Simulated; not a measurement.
## 1T-VS2 monolayer in a perpendicular field

Wanted: the out-of-plane response of the 1T-VS2 monolayer. A positive field points along +c.

Calculated with an electronic-structure code; plane-wave DFT, PBE-D3(BJ), built-in PAW (set soft_1); PAW set soft_1.

### Step 1. Set-up

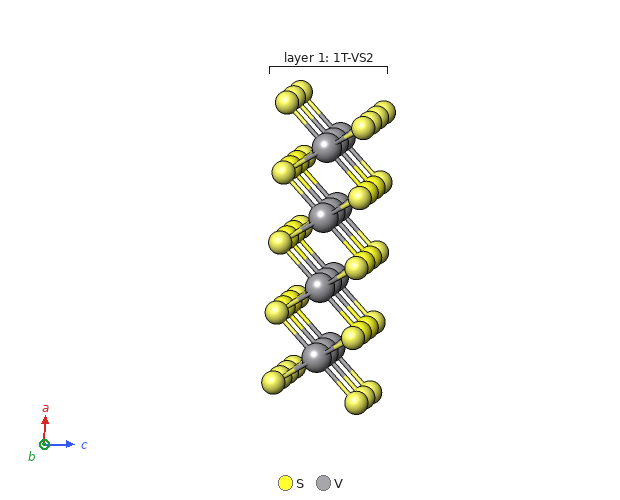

The starting structure, seen from the side, with the c axis across the page (sulfur yellow, vanadium grey). 3×2×1 cells are drawn. Some periodic images of atoms are drawn too.

The cell holds 3 atoms: 2 S and 1 V. Its edges and angles: a = 3.170 Å, b = 3.170 Å, c = 37.448 Å, α = 90.0°, β = 90.0°, γ = 120.0°. Vacuum lies along c.

### Step 2. Relaxing the slab

The starting cell is a guess, so the in-plane lattice and the atoms are relaxed first, with the slab cut off from its images along the normal.

Contents of input.yaml:

```yaml
crystal:
  lattice:
    - [3.17, 0.0, 0.0]
    - [-1.585, 2.74530053, 0.0]
    - [0.0, 0.0, 37.4484923681]
  atoms:
    - { symbol: S, position: [0.6666666667, 0.3333333333, 0.4566271943] }
    - { symbol: V, position: [0.0, 0.0, 0.5], spin: 1.0 }
    - { symbol: S, position: [0.3333333333, 0.6666666667, 0.5433728057] }
  periodic: [true, true, false]
magnetization:
  spin_polarized: true
kpoints:
  mp_grid: { grid: [12, 12, 1] }
hamiltonian:
  xc: pbe
  dispersion: d3bj
  pseudopotentials: { kind: paw, paw: { folder: soft_1 } }
scf:
  occupations: { method: fermi_dirac, width: 0.05 }
  convergence: { dr2_threshold: 1.0e-09 }
relax:
  f_tol: 0.004
  max_steps: 90
  cell: {}
output:
  write_potential: true
  write_density: true
  volumetric_format: npy
```

Run with:

```bash
$ dft run input.yaml --threads 2 --pin off --max-ram 3072MiB --backend cpu --events-out ev --progress --plain --runs-dir out
```

Numbers of over 12 decimals in the logs are rounded to 6 here.

Output:

```text
Warning: relax.cell: scf.convergence.dr2_threshold = 1e-9 eV is looser than the 1.70918209669e-10 eV advised for a relaxation that steers and ends on the stress (1e-10 eV for each atom of the cell: 3, times the square of relax.cell.stress_2d_tol = 0.05 N/m over 13.2 Å (the atoms' height at the walk's start and 5 Å past either face), 3.774e-2 GPa, over a crystal's default 0.05). What an SCF threshold leaves in a stress goes as its square root, and in the free energy as the threshold itself, and one threshold admits the most on a small cell: [figures from the program's tests cut] Set scf.convergence.dr2_threshold to 1.70918209669e-10 eV or tighter. [rest of the remark cut]
Engine: dft, aarch64-unknown-linux-gnu
Pseudopotentials: kind: paw
Pseudopotential: S, paw, valence charge 6, recommended cutoff 420 eV (normal), soft_1/S.paw
Pseudopotential: V, paw, valence charge 13, recommended cutoff 420 eV (normal), soft_1/V.paw
Functional definition: PBE
  parameter kappa = 0.804
  parameter beta = 0.066725
  exchange = pbe_x(kappa = kappa, mu = beta*pi^2/3)
  correlation = pbe_c(beta = beta)
Crystal: 3 atoms, lattice volume = 325.899 Å³
Basis set: ecut = 420 eV, 6353 PW (Γ), exchange–correlation on 48×48×512 points (8 copies of the dense FFT grid, shifted against one another)
Bands: 17, of which v1, the nominal top of the filled ones, is band 13 counted from 1 (12 counted from 0)
Symmetry: 12 space group operations
Space group: P-3m1 (ITA 164), of the structure as read, at distance tolerance 6.9e-5 Å
Magnetic group: BNS 164.85 (UNI 1315), of the structure as read, at distance tolerance 6.9e-5 Å
k-points: 19 of 144
Non-local potential: S, projectors of the file, l = 0: 2, l = 1: 2, l = 2: 1
Non-local potential: V, projectors of the file, l = 0: 3, l = 1: 2, l = 2: 3, l = 3: 1
PAW form: soft (Blöchl's): semilocal exchange-correlation on the pseudo side does not see the compensation charge
PAW one-centre angular grid: S, 110 points (default); XC on 64 Gauss nodes
PAW one-centre angular grid: V, 590 points (default); XC on 64 Gauss nodes
Initial density: superposition of atomic densities (neutral atoms: chi_scale 0, normalization atom)
Starting moments: Σ|m| = 1 μB on 1 of 3 sites
Initial wavefunctions: pseudopotential atomic-orbital guess
Functional: x = pbe(κ = 0.804, μ = 0.219515), c = pbe(β = 0.066725)
SCF iter   1: F=—  HF=-4720.616012 eV  |F-HF|=—  |Δ(HF+E_count)|=         —  Δρ=1.46e-2 (↑1.46e-2 ↓1.05e-2)  dr2=2.33e0  dr2_m=4.86e-2  M=0.669 μB ∫|m|=0.921 μB  β_m=0.30  ethr=3.10e-3  ⟨swp⟩=18.1  Hψ=6768  notcnv=0
Mixer restart at iter 1: flushing history
preconditioner: auto → LDOS  [metal: Δε(μ)=0.105 eV  Ē_g=7.408 eV  σ=0.050 eV  W_gap=0.47  n_scr=20 (ndim 8)  ℏωp=8.5 eV  f_vac=0.799  D(μ)=1.28/eV (n_scr^D=10)]
spin=Collinear: LDOS preconditioning applied to the charge; magnetization (m = ρ↑ − ρ↓) channel mixes plain (no charge-response kernel on spin).
SCF iter   2: F=—  HF=-4719.839585 eV  |F-HF|=—  |Δ(HF+E_count)|=   7.76e-1  Δρ=7.58e-3 (↑7.58e-3 ↓5.69e-3)  dr2=5.65e-1  dr2_m=1.94e-2  M=0.672 μB ∫|m|=0.934 μB  β_m=0.42  ethr=3.10e-3  ⟨swp⟩=2.9  Hψ=1524  notcnv=0  defer=1
SCF iter   3: F=—  HF=-4719.666603 eV  |F-HF|=—  |Δ(HF+E_count)|=   1.73e-1  Δρ=2.26e-3 (↑2.19e-3 ↓2.26e-3)  dr2=3.20e-2  dr2_m=3.35e-3  M=0.660 μB ∫|m|=0.930 μB  β_m=0.60  ethr=2.26e-3  ⟨swp⟩=3.7  Hψ=1399  notcnv=0  defer=1
SCF iter   4: F=—  HF=-4719.699835 eV  |F-HF|=—  |Δ(HF+E_count)|=         —  Δρ=1.81e-3 (↑1.81e-3 ↓1.67e-3)  dr2=7.29e-4  dr2_m=8.71e-3  M=0.566 μB ∫|m|=0.811 μB  β_m=0.60  ethr=1.28e-4  ⟨swp⟩=3.8  Hψ=1643  notcnv=0  defer=1
SCF iter   5: F=—  HF=-4719.699834 eV  |F-HF|=—  |Δ(HF+E_count)|=   8.83e-7  Δρ=9.62e-4 (↑8.72e-4 ↓9.62e-4)  dr2=2.46e-4  dr2_m=2.46e-3  M=0.551 μB ∫|m|=0.788 μB  β_m=0.80  ethr=2.92e-6  ⟨swp⟩=3.5  Hψ=1446  notcnv=0  defer=1
SCF iter   6: F=—  HF=-4719.699951 eV  |F-HF|=—  |Δ(HF+E_count)|=   1.17e-4  Δρ=4.63e-4 (↑4.63e-4 ↓4.43e-4)  dr2=6.27e-6  dr2_m=6.10e-4  M=0.516 μB ∫|m|=0.734 μB  β_m=0.90  ethr=9.83e-7  ⟨swp⟩=3.1  Hψ=1359  notcnv=0  defer=1
SCF iter   7: F=—  HF=-4719.700068 eV  |F-HF|=—  |Δ(HF+E_count)|=   1.17e-4  Δρ=5.74e-5 (↑5.74e-5 ↓4.25e-5)  dr2=1.73e-5  dr2_m=4.40e-6  M=0.461 μB ∫|m|=0.656 μB  β_m=0.91  ethr=2.51e-8  ⟨swp⟩=5.8  Hψ=2285  notcnv=0  defer=1
SCF iter   8: F=—  HF=-4719.700079 eV  |F-HF|=—  |Δ(HF+E_count)|=   1.09e-5  Δρ=3.52e-5 (↑3.52e-5 ↓1.90e-5)  dr2=5.26e-6  dr2_m=1.60e-6  M=0.458 μB ∫|m|=0.653 μB  β_m=0.87  ethr=2.51e-8  ⟨swp⟩=3.2  Hψ=1338  notcnv=0  defer=1
SCF iter   9: F=—  HF=-4719.700079 eV  |F-HF|=—  |Δ(HF+E_count)|=   1.58e-7  Δρ=1.55e-5 (↑1.55e-5 ↓1.23e-5)  dr2=4.07e-7  dr2_m=5.03e-7  M=0.456 μB ∫|m|=0.651 μB  β_m=0.93  ethr=2.11e-8  ⟨swp⟩=3.1  Hψ=1339  notcnv=0  defer=1
SCF iter  10: F=—  HF=-4719.700080 eV  |F-HF|=—  |Δ(HF+E_count)|=   1.10e-6  Δρ=4.48e-6 (↑4.48e-6 ↓3.04e-6)  dr2=4.91e-8  dr2_m=3.64e-8  M=0.454 μB ∫|m|=0.648 μB  β_m=0.96  ethr=1.63e-9  ⟨swp⟩=3.1  Hψ=1442  notcnv=0  defer=1
SCF iter  11: F=—  HF=-4719.700080 eV  |F-HF|=—  |Δ(HF+E_count)|=   1.50e-7  Δρ=3.81e-7 (↑3.81e-7 ↓3.08e-7)  dr2=2.94e-10  dr2_m=2.40e-10  M=0.453 μB ∫|m|=0.648 μB  β_m=0.98  ethr=1.96e-10  ⟨swp⟩=3.2  Hψ=1425  notcnv=0  defer=1
SCF iter  12: F=-4719.700080 eV  HF=-4719.700080 eV  |F-HF|=1.42e-9  |Δ(HF+E_count)|=   4.47e-9  Δρ=3.11e-7 (↑3.11e-7 ↓1.44e-7)  dr2=6.61e-10  dr2_m=3.72e-11  M=0.453 μB ∫|m|=0.648 μB  ethr=1.18e-12  ⟨swp⟩=8.1  Hψ=5076  notcnv=0
SCF 1 converged in 12 iterations: F = -4719.700080 eV  dr2 = 6.61e-10
  greatest PAW one-centre occupation: 1.000 electrons in one spin orbital (limit 2), on the V atom at site 1 (counted from 0), in its partial waves of l = 0
relax step   1: F+E_penalty+E_count = -4719.70008025 eV  Δ(F+E_penalty+E_count) = +0.000e0 eV  max|allowed force component| = 1.976e0 eV/Å  Δτ_max = 0.0000 Å  P = -4.610 N/m  Ω = 325.899 Å³  fix = [c, alpha, beta]  reactions: c +0.000 N/m  (12 SCF iters, accepted)
Crystal: 3 atoms, lattice volume = 333.192 Å³
Basis set: ecut = 420 eV, 6617 PW (Γ), exchange–correlation on 48×48×512 points (8 copies of the dense FFT grid, shifted against one another)
Initial density: handed on by an earlier stage of this run
Starting moments: Σ|m| = 1 μB on 1 of 3 sites; this step starts from the density that it was given
Initial wavefunctions: those handed on with the density
iter 1 solved again at ethr=1.43e-4 eV; its pass at ethr=3.10e-3 eV (dr2=3.57e-2 eV) is discarded
[...]
SCF iter   7: F=—  HF=-4720.035033 eV  |F-HF|=—  |Δ(HF+E_count)|=   2.12e-7  Δρ=7.58e-6 (↑4.98e-6 ↓7.58e-6)  dr2=4.73e-8  dr2_m=1.05e-7  M=0.226 μB ∫|m|=0.316 μB  β_m=0.97  ethr=1.68e-10  ⟨swp⟩=4.5  Hψ=1736  notcnv=0
SCF iter   8: F=—  HF=-4720.035033 eV  |F-HF|=—  |Δ(HF+E_count)|=   1.29e-7  Δρ=2.56e-6 (↑2.05e-6 ↓2.56e-6)  dr2=5.10e-9  dr2_m=1.49e-8  M=0.227 μB ∫|m|=0.317 μB  β_m=0.98  ethr=1.68e-10  ⟨swp⟩=3.4  Hψ=1423  notcnv=0
SCF iter   9: F=—  HF=-4720.035033 eV  |F-HF|=—  |Δ(HF+E_count)|=   1.80e-7  Δρ=3.05e-7 (↑2.64e-7 ↓3.05e-7)  dr2=3.65e-10  dr2_m=1.34e-10  M=0.227 μB ∫|m|=0.317 μB  β_m=0.99  ethr=2.04e-11  ⟨swp⟩=4.5  Hψ=1754  notcnv=0
SCF iter  10: F=-4720.035033 eV  HF=-4720.035033 eV  |F-HF|=3.20e-10  |Δ(HF+E_count)|=   1.03e-8  Δρ=1.09e-7 (↑1.09e-7 ↓1.04e-7)  dr2=1.65e-10  dr2_m=2.71e-12  M=0.227 μB ∫|m|=0.318 μB  ethr=1.46e-12  ⟨swp⟩=8.4  Hψ=4938  notcnv=0
SCF 3 converged in 10 iterations: F = -4720.035033 eV  dr2 = 1.65e-10
relax step   3: F+E_penalty+E_count = -4720.03503259 eV  Δ(F+E_penalty+E_count) = -3.018e-2 eV  max|allowed force component| = 6.619e-2 eV/Å  Δτ_max = 0.0437 Å  P = -0.967 N/m  Ω = 324.726 Å³  energy of the carried Pulay correction = +6.908e-5 eV  fix = [c, alpha, beta]  reactions: c -0.000 N/m  (10 SCF iters, accepted)
[...]
relax step   4: F+E_penalty+E_count = -4720.03891861 eV  Δ(F+E_penalty+E_count) = -3.886e-3 eV  max|allowed force component| = 2.080e-2 eV/Å  Δτ_max = 0.0052 Å  P = -0.073 N/m  Ω = 320.087 Å³  energy of the carried Pulay correction = +3.447e-4 eV  fix = [c, alpha, beta]  reactions: c -0.000 N/m  (10 SCF iters, accepted)
[...]
relax step   5: F+E_penalty+E_count = -4720.03896113 eV  Δ(F+E_penalty+E_count) = -4.252e-5 eV  max|allowed force component| = 5.476e-4 eV/Å  Δτ_max = 0.0011 Å  P = +0.001 N/m  Ω = 319.920 Å³  energy of the carried Pulay correction = +3.547e-4 eV  fix = [c, alpha, beta]  reactions: c +0.000 N/m  (9 SCF iters, accepted)
Initial wavefunctions: pseudopotential atomic-orbital guess (no wavefunctions were taken with the density)
iter 1 solved again at ethr=3.10e-7 eV; its pass at ethr=3.10e-3 eV (dr2=7.75e-5 eV) is discarded
SCF iter   1: F=—  HF=-4720.038481 eV  |F-HF|=—  |Δ(HF+E_count)|=         —  Δρ=8.82e-6 (↑8.82e-6 ↓8.31e-6)  dr2=1.28e-6  dr2_m=6.97e-10  M=0.206 μB ∫|m|=0.286 μB  β_m=0.65  ethr=3.10e-7  ⟨swp⟩=5.6  Hψ=9718  notcnv=0
preconditioner: auto → LDOS  [metal: Δε(μ)=0.068 eV  Ē_g=7.316 eV  σ=0.050 eV  W_gap=0.31  n_scr=18 (ndim 8)  ℏωp=8.6 eV  f_vac=0.813  D(μ)=1.81/eV (n_scr^D=12)]
spin=Collinear: LDOS preconditioning applied to the charge; magnetization (m = ρ↑ − ρ↓) channel mixes plain (no charge-response kernel on spin).
SCF iter   2: F=—  HF=-4720.038483 eV  |F-HF|=—  |Δ(HF+E_count)|=   2.77e-6  Δρ=4.87e-6 (↑4.87e-6 ↓4.16e-6)  dr2=2.03e-7  dr2_m=5.87e-10  M=0.206 μB ∫|m|=0.286 μB  β_m=0.53  ethr=5.11e-9  ⟨swp⟩=3.2  Hψ=1427  notcnv=0
SCF iter   3: F=—  HF=-4720.038483 eV  |F-HF|=—  |Δ(HF+E_count)|=   1.12e-7  Δρ=1.50e-6 (↑1.50e-6 ↓1.50e-6)  dr2=2.72e-8  dr2_m=5.04e-12  M=0.206 μB ∫|m|=0.286 μB  β_m=0.58  ethr=8.14e-10  ⟨swp⟩=2.8  Hψ=1104  notcnv=0
SCF iter   4: F=—  HF=-4720.038484 eV  |F-HF|=—  |Δ(HF+E_count)|=   2.34e-7  Δρ=5.14e-7 (↑5.14e-7 ↓4.93e-7)  dr2=1.08e-9  dr2_m=2.54e-12  M=0.206 μB ∫|m|=0.286 μB  β_m=0.63  ethr=1.09e-10  ⟨swp⟩=3.1  Hψ=1255  notcnv=0
SCF iter   5: F=—  HF=-4720.038484 eV  |F-HF|=—  |Δ(HF+E_count)|=   1.13e-7  Δρ=1.61e-7 (↑1.61e-7 ↓1.36e-7)  dr2=1.05e-10  dr2_m=2.12e-12  M=0.206 μB ∫|m|=0.286 μB  β_m=0.71  ethr=4.34e-12  ⟨swp⟩=3.1  Hψ=1360  notcnv=0
SCF iter   6: F=-4720.038484 eV  HF=-4720.038484 eV  |F-HF|=3.64e-12  |Δ(HF+E_count)|=   1.95e-8  Δρ=3.12e-8 (↑3.12e-8 ↓2.08e-8)  dr2=4.56e-12  dr2_m=3.88e-13  M=0.206 μB ∫|m|=0.286 μB  ethr=1.00e-12  ⟨swp⟩=10.9  Hψ=5199  notcnv=0
SCF 6 converged in 6 iterations: F = -4720.038484 eV  dr2 = 4.56e-12
relax step   6: F+E_penalty+E_count = -4720.03848380 eV  Δ(F+E_penalty+E_count) = +4.773e-4 eV  max|allowed force component| = 1.142e-4 eV/Å  Δτ_max = 0.0000 Å  P = +0.013 N/m  Ω = 319.920 Å³  fix = [c, alpha, beta]  reactions: c +0.000 N/m  stress off target by 1.34e-2 N/m on what of the cell is left free  SCF on the basis re-selected at this cell (its energy is not comparable with the rows above)  (6 SCF iters)
basis re-selected at this cell: Δ(F+E_penalty+E_count) = +4.773e-4 eV, ΔP = +0.013 N/m vs the last step (what re-selecting the basis moved, of the pressure what is left beyond the Pulay correction that the steps carried, after the strain that the cell walked since its last selection, with what the two solves' SCF thresholds leave and, on support functions, any second-order correction that the steps lacked; it is no m [...]
WARN: The output density's exchange-correlation potential varies sharply where the density is thin. Do not read a vacuum level from v_tot or v_xc, or from such a field of the output density. On a cell that repeats whose density bears no net charge and no dipole along the vacuum's axis use v_es (v_loc + v_h of the components); under efield.dipole_correction with no amplitude use v_es + v_field, which holds any externa [...]
SCF converged after 6 iterations
Magnetization: 0.2057 μB (12.6029 up, 12.3971 down)
Absolute magnetization: 0.2860 μB (∫|ρ↑−ρ↓|, with the PAW one-centre terms)
Spin contamination: 0.0026 ħ² per cell (⟨S²⟩ above its minimum at these occupations)
Per-site moments (μB) at R_I (Å): [(-0.012502, 0.964705), (0.192447, 0.964705), (-0.012502, 0.964705)]
Free energy (F): -4720.038484 eV
Harris-Foulkes:  -4720.038484 eV  (|F-HF|=3.64e-12)
Internal energy: -4720.023107 eV  (E = F + TS)
E sigma→0 (E₀):  -4720.030795 eV
Entropy (-TS):   -0.015377 eV (-5.126 meV/atom)
Fermi energy:    -5.473532 eV
--- Per-component energies (eV) ---
  E_band       = -589.215598
  E_kinetic    = 507.469972
  E_local      = -54827.428915  (includes V_loc(G=0)·N_el)
  E_nonlocal   = 149.315819
  E_hartree    = 27061.866806
  E_xc         = -293.169816
  E_vxc        = -311.385760  (∫ρ·V_xc dr)
  E_paw        = -2342.069232  (= ΣΔE_a)
  E_vpaw       = -230.921373  (= ΣTr[D̂ρ^β])
  E_aug_tail   = 0.001028  (compensation charges beyond the density's cutoff)
  E_ewald      = 25024.895763
  E_disp       = -0.904533  (pairwise vdW)
  E_smearing   = -0.015377  (= −TS)
  E_closure    = 0.000000  (closes the sum)
  Σ components = -4720.038484   (vs F -4720.038484, Δ=0.00e0)
--- Forces (eV/Å), atoms counted from 1 ---
  atom   1  S     -0.00000000     0.00000000     0.00011415
  atom   2  V      0.00000000     0.00000000     0.00000000
  atom   3  S      0.00000000     0.00000000    -0.00011415
  max |Σ_I F_I| component: 2.71e-20 eV/Å
--- 2D stress c σ (N/m, compression-positive) ---
        0.013378       0.000000      -0.000000
       -0.000000       0.013378       0.000000
       -0.000000       0.000000       0.000000
  P = ½ c Tr σ = 0.0134 N/m
--- Band table (eV; the first three rows and the last of 38) ---
  k-point 0 ↑: bands = [... 9 lower, -7.6996, -5.6529, -5.6529, -5.4568, -4.8720, -4.8720, -2.0018, -2.0018]
  k-point 1 ↑: bands = [... 9 lower, -7.3445, -6.2022, -5.9621, -5.5388, -4.7157, -4.6203, -2.3744, -2.0879]
  k-point 2 ↑: bands = [... 9 lower, -7.4997, -6.9896, -6.4054, -5.6694, -4.5282, -4.3488, -2.9313, -2.2330]
  k-point 18 ↓: bands = [... 9 lower, -8.9189, -8.4025, -8.4025, -4.3282, -4.3282, -4.3155, -2.5613, -2.5613]
  the weakly bound empty levels are not read free of the cell's end (no_gap_told)
--- Relaxed structure (5 steps of the walk, 5 accepted, 1 SCFs on fresh bases) ---
  F+E_penalty+E_count = -4720.03848380 eV   max|allowed force component| = 1.142e-4 eV/Å   (the final SCF, on the basis selected at the relaxed cell)
  cell:  # Å, volume = 319.9205 Å³
    - [3.140787, 0.0, 0]
    - [-1.570394, 2.720002, 0]
    - [0, 0, 37.4484923681]
  atoms:
    - { symbol: S, position: [0.666667, 0.333333, 0.460562] }
    - { symbol: V, position: [0, 0, 0.5] }
    - { symbol: S, position: [0.333333, 0.666667, 0.539438] }
```

Run time: 51 s. Hardware: 2 threads of Arm Neoverse V1, shared host; peak memory 0.65 GiB.

The steps of the relaxation:

| step | energy less that of the first step (eV) | largest force component (eV/Å) | volume (Å³) |
| --- | --- | --- | --- |
| 1 | 0.0000 | 1.9761 | 325.90 |
| 2 | -0.3048 | 0.3653 | 333.19 |
| 3 | -0.3350 | 0.0662 | 324.73 |
| 4 | -0.3388 | 0.0208 | 320.09 |
| 5 | -0.3389 | 0.0005 | 319.92 |
| 6* | -0.3384 | 0.0001 | 319.92 |

Relaxation steps marked * repeat the geometry before them on a plane-wave basis chosen anew for their cell, so energy and pressure can jump there.

The run keeps the 12 symmetry operations that it works with, so distortions that break them were not tested.

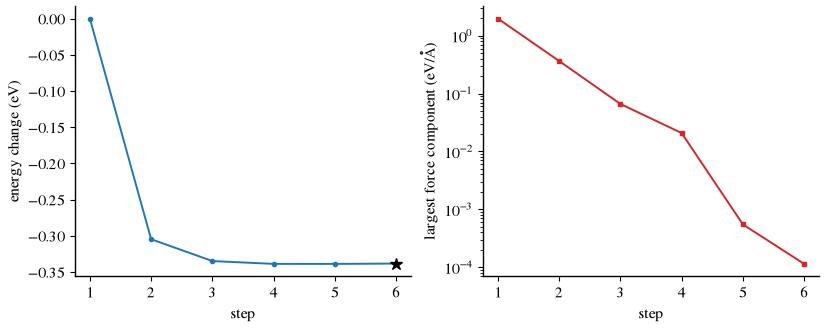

Energy and largest force along the relaxation. Stars mark steps on a basis chosen anew.

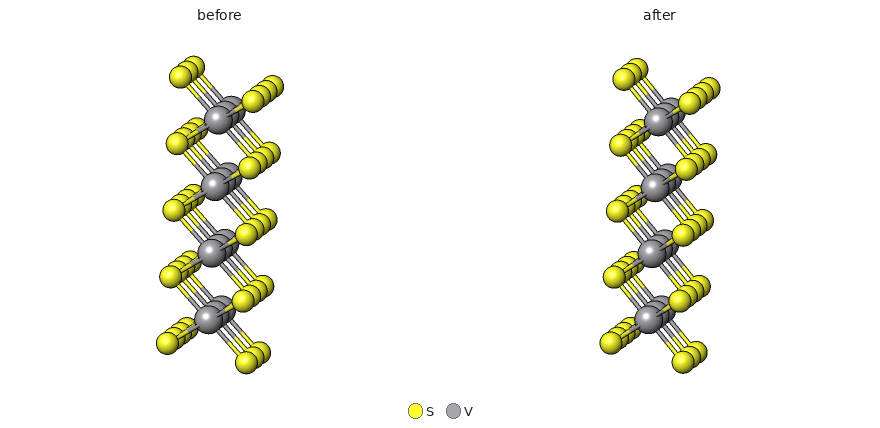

Before and after, at one scale.

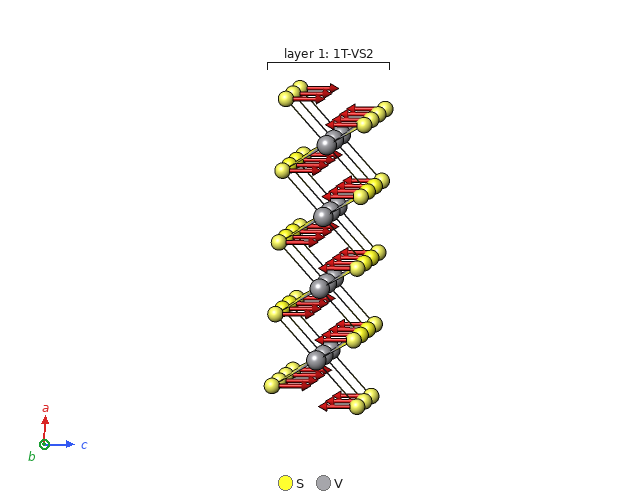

Displacements in the relaxation, exaggerated, measured against the changing cell; the longest in the cell stands for 0.15 Å. 3×2×1 cells are drawn. Some periodic images of atoms are drawn too.

| cell as run | before | after | change |
| --- | --- | --- | --- |
| a (Å) | 3.170 | 3.141 | -0.9 % |
| b (Å) | 3.170 | 3.141 | -0.9 % |

The atoms that moved most (Å, along periodic axes as changes of fractional coordinates times the final cell, across vacuum about the mean position):

| atom | dx | dy | dz | length |
| --- | --- | --- | --- | --- |
| S3 | 0.000 | 0.000 | -0.147 | 0.147 |
| S1 | 0.000 | 0.000 | 0.147 | 0.147 |

The relaxed structure:

```cif
data_structure
_symmetry_space_group_name_H-M 'P 1'
_symmetry_Int_Tables_number 1
_cell_length_a 3.1408
_cell_length_b 3.1408
_cell_length_c 37.4485
_cell_angle_alpha 90.000
_cell_angle_beta 90.000
_cell_angle_gamma 120.000
_cell_volume 319.92
loop_
_atom_site_label
_atom_site_type_symbol
_atom_site_fract_x
_atom_site_fract_y
_atom_site_fract_z
_atom_site_occupancy
S1 S 0.66667 0.33333 0.46056 1
V2 V 0.00000 0.00000 0.50000 1
S3 S 0.33333 0.66667 0.53944 1
```

Numbers from this step:

```
energy at zero smearing : -4720.0308 eV
total moment            : 0.2057 μB
site moments            : -0.01250, 0.1924, -0.01250 μB
```

Site moment by atom:

| atom | site moment (μB) |
| --- | --- |
| S1 | -0.013 |
| V2 | 0.192 |
| S3 | -0.013 |

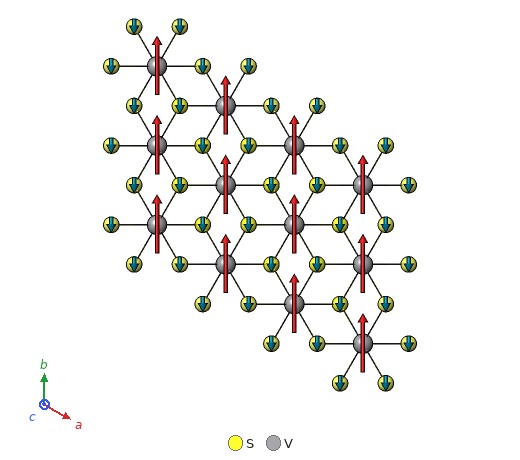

Site moment as arrows, the longest 0.192 μB. Up and down stand for the sign. Arrows give size and sign along the axis of quantisation, drawn up and down the page. Each arrow also spans its atom, so small moments look longer than they are. The two directions have two colours. 3×2×1 cells are drawn. Some periodic images of atoms are drawn too.

The lattice constant a goes from 3.170 to 3.141 Å.

[end of part 1 of 3]

[Logs are printed without paths, hosts, clocks, repeated set-up lines and the standing remarks that a program may print on its own settings, such as how far it seeks lower states.]

[Hosts, paths, dates, database ids (printed as entryN), source tags and the programs' standing remarks are cut or masked in the printed files.]

[Maps of the electrostatic potential energy from the program leave out the sawtooth potential of an applied field or a dipole correction, so their vacuum need not be flat; planar profiles and work functions include it.]
